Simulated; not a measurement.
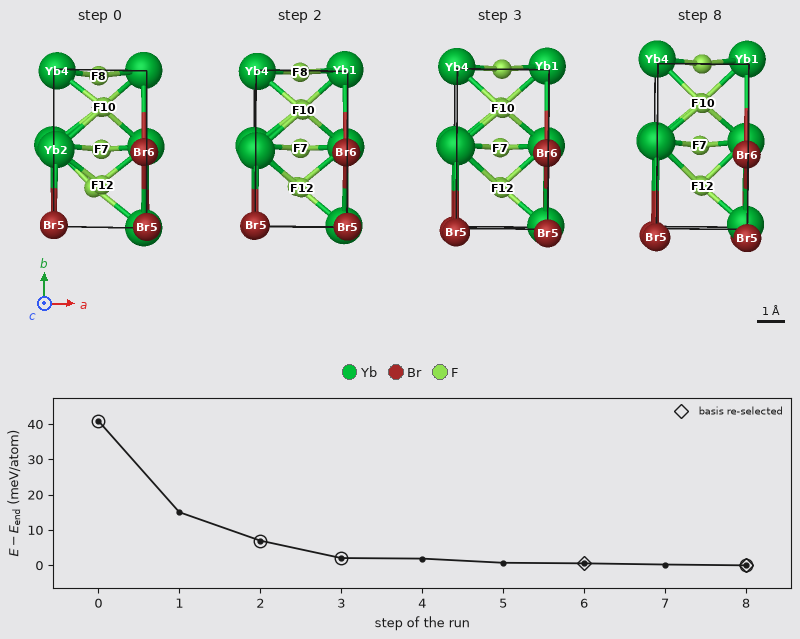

Frames of a relaxation of crystalline Yb$_{2}$BrF$_{3}$ (a generated structure, set up in P1) (coarse preliminary run), marked on the history of the run. The picture is a ball-and-stick view of the cell of the calculation, seen along the c axis.

These are results of DFT PBE, scalar-relativistic, plane waves, PAW, not measurements.

Input
```yaml
crystal:
  lattice:
    - [-0.0337994996, -0.0388221455, 3.528247679]
    - [5.9593718991, 0.0543580382, -0.0571534513]
    - [0.094150884, 10.1185515286, -0.1137031117]
  atoms:
    - { symbol: Yb, position: [-0.0324788027, 1.0024427921, 0.3446180306] }
    - { symbol: Yb, position: [0.0260367382, 0.4889971793, 0.8239882573] }
    - { symbol: Yb, position: [-0.0092597926, 0.5185258783, 0.1661950943] }
    - { symbol: Yb, position: [0.0383589237, 0.9899024809, 0.6648053091] }
    - { symbol: Br, position: [0.0017309219, 0.008052498, -0.0028084134] }
    - { symbol: Br, position: [-0.026878685, 0.4836029477, 0.5091981747] }
    - { symbol: F, position: [0.5141249171, 0.4956057348, 0.0073233281] }
    - { symbol: F, position: [0.4847835652, -0.0363064375, 0.5071029861] }
    - { symbol: F, position: [0.4327665774, 0.2504095974, 0.2461710637] }
    - { symbol: F, position: [0.5386367964, 0.7660267553, 0.7440394719] }
    - { symbol: F, position: [0.51357983, 0.7625993228, 0.2367164764] }
    - { symbol: F, position: [0.5185990105, 0.2701412509, 0.7526502212] }
basis:
  ecutwfc: 420
kpoints:
  mp_grid: { grid: [6, 4, 2] }
hamiltonian:
  xc: pbe
scf:
  occupations: { method: gaussian, width: 0.2 }
  lower_state_search: "off"
output:
  forces: true
  stress: true
  eigenvalues: true
relax:
  adjacent_minimum: "off"
  f_tol: 0.025
  max_steps: 60
  cell: { stress_tol: 0.25 }
```

Command:
```bash
dft run input.yaml --threads 4 --pin off --max-ram 8192MiB --backend cpu --events-out ev --progress --plain --runs-dir out
```

### Describe the path.

The energy falls by 40.9 meV per atom in 6 accepted moves (8 points after the start). Largest force component: 0.81 eV/Å at the start, 0.015 eV/Å at the end. Pressure: −0.73 GPa at the start and 0.06 GPa at the end. The SCF was repeated twice at an unchanged geometry on a basis and grid sized afresh for the cell, which shifted the energy by 0.2 meV per atom at most. The atom that moves furthest relative to the cell is Br5 (0.38 Å along −b). Largest moves by element: Br 0.38 Å, Yb 0.28 Å, F 0.25 Å. The volume changes by −1.6 %, with a 3.529 → 3.446 Å (−2.3 %), b 5.960 → 6.256 Å (+5.0 %), c 10.120 → 9.712 Å (−4.0 %), α 88.9° → 90.0°, β 91.3° → 90.0°, γ 91.1° → 90.0°. Among the contacts that change: Yb2–Br5 3.333 → 3.991 Å, Yb4–Br6 3.431 → 3.994 Å, Yb1–Br6 3.485 → 3.986 Å, Yb3–Br5 3.519 → 3.989 Å. Bond angles that change, for instance: Yb1–Br5–Yb4 177.6° → 162.9°, Yb3–Br5–Yb4 117.7° → 131.5°, Yb1–Br5–Yb2 119.9° → 131.5°. The space group (tolerance 0.01 Å) goes from P1 (No. 1) to Amm2 (No. 38). The run took 2.7 min on 4 threads of Intel(R) Xeon(R) Platinum 8488C (Sapphire Rapids) (shared host), peak memory 0.98 GiB. From step 0 to 2: F8 moves most (0.18 Å), volume −2.3 %, energy −33.9 meV per atom. From step 2 to 3: Br5 moves most (0.19 Å), energy −4.9 meV per atom. From step 3 to 8: Br5 moves most (0.17 Å), volume +0.8 %, energy −2.1 meV per atom.

Limits of the set-up: 4f states are treated without a Hubbard U.
